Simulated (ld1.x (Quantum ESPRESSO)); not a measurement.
# Pseudopotential generation for lanthanum: TM, PBE

Do these settings give a usable potential? It is generated, then checked for transferability, scattering, ghosts and hardness.

Method: ld1.x (Quantum ESPRESSO) 7.5, PBE, scalar-relativistic.

## 1. The design

Typed settings, in words:

| Item | Value |
| --- | --- |
| element | lanthanum (La, Z = 57) |
| type | norm-conserving Troullier–Martins (Kleinman–Bylander form) |
| frozen core | [Kr] |
| valence charge | 21 |
| reference configuration | 4d10 4f0 5s2 5p6 5d1 6s2 6p0 |
| partial waves | 5s (bound): rc 2.60 bohr; 5p (bound): rc 2.65 bohr; 4d (bound): rc 0.90 bohr; 4f (bound, empty): rc 1.10 bohr |
| occupied shells without a wave | 5d, 6s |
| local potential | all-electron potential smoothed inside 2.15 bohr (lloc = -1) |
| core correction | not asked for |

## 2. Generating the potential

La.in

```
 &input
   title='La', zed=57., rel=1, dft='PBE', iswitch=3,
   config='[Xe] 4f0 5d1 6s2 6p0',
   nld=4, rlderiv=2.90, eminld=-10.0, emaxld=5.0, deld=0.04
 /
 &inputp
   pseudotype=2, tm=.true., lloc=-1, rcloc=2.15,
   nlcc=.false.,
   file_pseudopw='La.UPF', file_wfcaegen='ae.wfc', file_wfcncgen='nc.wfc', file_beta='beta', file_chi='chi'
 /
4
5S  1  0   2.00   0.00  2.60  2.60  0.0
5P  2  1   6.00   0.00  2.65  2.65  0.0
4D  3  2  10.00   0.00  0.90  0.90  0.0
4F  4  3   0.00   0.00  1.10  1.10  0.0
 &test
   configts(1)='4d10 4f0 5s2 5p6 5d1 6s2 6p0'
 /
```

Started as:

```sh
$ ld1.x < La.in > La.out
```

What the program wrote to La.out (without the banner and most projector matrices):

```text
     Program LD1 v.7.5
     --------------------------- All-electron run ----------------------------

     La
     scalar relativistic calculation

     atomic number is 57.00
     dft =PBE   lsd =0 sic =0 latt =0  beta=0.20 tr2=1.0E-14
     Exchange-correlation= PBE
                           (   1   4   3   4   0   0   0)
     mesh =1253 r(mesh) = 100.17801 a.u. xmin = -7.00 dx = 0.01250
     1 Ry =  13.60569312 eV, c = 137.03599908

     n l     nl                  e(Ry)          e(Ha)          e(eV)
     1 0     1S 1( 2.00)     -2848.2624     -1424.1312    -38752.5841
     2 0     2S 1( 2.00)      -453.4136      -226.7068     -6169.0067
     2 1     2P 1( 6.00)      -406.3601      -203.1801     -5528.8112
     3 0     3S 1( 2.00)       -96.9800       -48.4900     -1319.4804
     3 1     3P 1( 6.00)       -81.9569       -40.9784     -1115.0800
     4 0     4S 1( 2.00)       -19.5843        -9.7922      -266.4581
     4 1     4P 1( 6.00)       -14.6996        -7.3498      -199.9978
     3 2     3D 1(10.00)       -60.3798       -30.1899      -821.5086
     5 0     5S 1( 2.00)        -2.8608        -1.4304       -38.9238
     5 1     5P 1( 6.00)        -1.6464        -0.8232       -22.4001
     4 2     4D 1(10.00)        -7.6327        -3.8164      -103.8486
     4 3     4F 1( 0.00)        -0.3194        -0.1597        -4.3451
     5 2     5D 1( 1.00)        -0.2271        -0.1136        -3.0902
     6 0     6S 1( 2.00)        -0.2704        -0.1352        -3.6794
     6 1     6P 1( 0.00)        -0.0994        -0.0497        -1.3518

     final scf error:  7.1E-15 reached in  24 iterations

     Etot =  -16986.577802 Ry,   -8493.288901 Ha, -231114.164786 eV

     Ekin =   17968.644727 Ry,    8984.322364 Ha,  244475.865997 eV
     Encl =  -41108.807198 Ry,  -20554.403599 Ha, -559313.815392 eV
     Eh   =    6559.768131 Ry,    3279.884065 Ha,   89250.192146 eV
     Exc  =    -406.183462 Ry,    -203.091731 Ha,   -5526.407536 eV

     normalization and overlap integrals

     s(1S/1S) =  1.000000  <r> =   0.0251  <r2> =    0.0009  r(max) =   0.0161
     s(2S/2S) =  1.000000  <r> =   0.1074  <r2> =    0.0136  r(max) =   0.0914
     s(2P/2P) =  1.000000  <r> =   0.0942  <r2> =    0.0108  r(max) =   0.0729
     s(3S/3S) =  1.000000  <r> =   0.2852  <r2> =    0.0929  r(max) =   0.2610
     s(3P/3P) =  1.000000  <r> =   0.2832  <r2> =    0.0930  r(max) =   0.2546
     s(4S/4S) =  1.000000  <r> =   0.6542  <r2> =    0.4827  r(max) =   0.6108
     s(4P/4P) =  1.000000  <r> =   0.6931  <r2> =    0.5459  r(max) =   0.6341
     s(3D/3D) =  1.000000  <r> =   0.2600  <r2> =    0.0797  r(max) =   0.2111
     s(5S/5S) =  1.000000  <r> =   1.5570  <r2> =    2.7222  r(max) =   1.4112
     s(5P/5P) =  1.000000  <r> =   1.8039  <r2> =    3.6867  r(max) =   1.5792
     s(4D/4D) =  1.000000  <r> =   0.7675  <r2> =    0.6831  r(max) =   0.6750
     s(4F/4F) =  1.000000  <r> =   1.1808  <r2> =    1.8762  r(max) =   0.7460
     s(5D/5D) =  1.000000  <r> =   3.0007  <r2> =   10.8668  r(max) =   2.2132
     s(6S/6S) =  1.000000  <r> =   4.4227  <r2> =   22.1303  r(max) =   3.8361
     s(6P/6P) =  1.000000  <r> =   5.9851  <r2> =   41.0268  r(max) =   4.9256

     ------------------------ End of All-electron run ------------------------

     --------------------- Generating NC pseudopotential ---------------------

      Generating local potential from pseudized AE potential:
      Matching radius rcloc =   2.1500

      Local pseudo, rcloc= 2.132 Estimated cut-off energy=     5.51 Ry

      Wfc   5S  rcut= 2.604  Using Troullier-Martins method

      Wfc   5P  rcut= 2.670  Using Troullier-Martins method

      Wfc   4D  rcut= 0.911  Using Troullier-Martins method

      Wfc   4F  rcut= 1.113  Using Troullier-Martins method

     ------------------- End of pseudopotential generation -------------------

     [... the all-electron block is printed once more ...]


     Computing logarithmic derivative in   2.89568

       Warning: n=3, l=2 expected 0 nodes, found 1
       Setting wfc to zero for this iteration
       (This warning will only be printed once per wavefunction)

       Warning: n=1, l=0 expected 0 nodes, found 1
       Setting wfc to zero for this iteration
       (This warning will only be printed once per wavefunction)

       Warning: n=2, l=1 expected 0 nodes, found 1
       Setting wfc to zero for this iteration
       (This warning will only be printed once per wavefunction)

     Computing logarithmic derivative in   2.89568
     Computing the partial wave expansion
     R is outside the sphere for l=    0 j= 0.00
     R is outside the sphere for l=    1 j= 0.00
     R is outside the sphere for l=    2 j= 0.00
     R is outside the sphere for l=    3 j= 0.00

     ---------------------- Testing the pseudopotential ----------------------

     La
     scalar relativistic calculation

     atomic number is 57.00   valence charge is 21.00
     dft =PBE   lsd =0 sic =0 latt =0  beta=0.20 tr2=1.0E-14
     mesh =1253 r(mesh) = 100.17801 xmin = -7.00 dx = 0.01250

     n l     nl             e AE (Ry)        e PS (Ry)    De AE-PS (Ry)
     3 2     4D   1(10.00)       -7.63273       -7.63288        0.00015
     4 3     4F   1( 0.00)       -0.31936       -0.31926       -0.00010
     1 0     5S   1( 2.00)       -2.86085       -2.86084       -0.00000
     2 1     5P   1( 6.00)       -1.64638       -1.64638        0.00000
     4 2     5D   1( 1.00)       -0.22713       -0.14068       -0.08645  !
     2 0     6S   1( 2.00)       -0.27043       -0.34499        0.07456  !
     3 1     6P   1( 0.00)       -0.09935       -0.10224        0.00288

     eps = 6.3E-15  iter = 19

     Etot =  -16986.577802 Ry,   -8493.288901 Ha, -231114.164786 eV
     Etotps =  -378.048883 Ry,    -189.024442 Ha,   -5143.617091 eV

     Ekin =     207.861468 Ry,     103.930734 Ha,    2828.099340 eV
     Encl =    -692.476578 Ry,    -346.238289 Ha,   -9421.623820 eV
     Ehrt =     294.499985 Ry,     147.249993 Ha,    4006.876421 eV
     Ecxc =     -30.406383 Ry,     -15.203192 Ha,    -413.699922 eV
     Epseu=    -157.527374 Ry,     -78.763687 Ha,   -2143.269110 eV

     ---------------------- End of pseudopotential test ----------------------
```

It took 2.1 s on 1 thread, shared host. This counts the later configuration tests of the new file too.

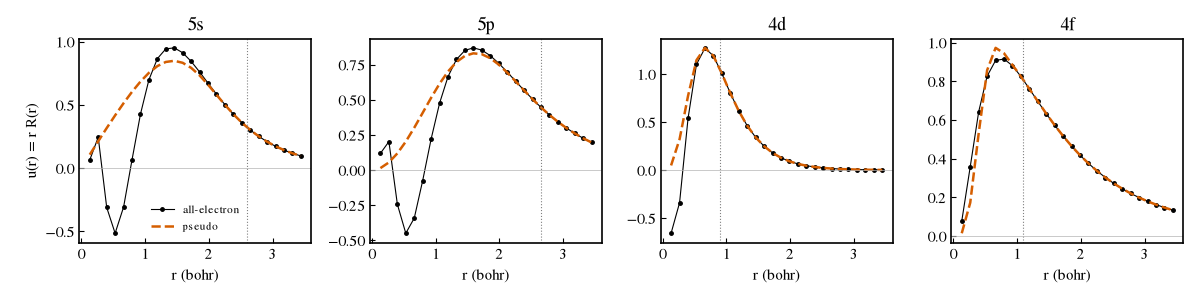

All-electron and pseudo partial waves (5s, 5p, 4d, 4f), with the matching radii dotted. The curves join 26 sampled radii, too few to resolve the innermost nodes.

(Continued in part 2 of 2.)
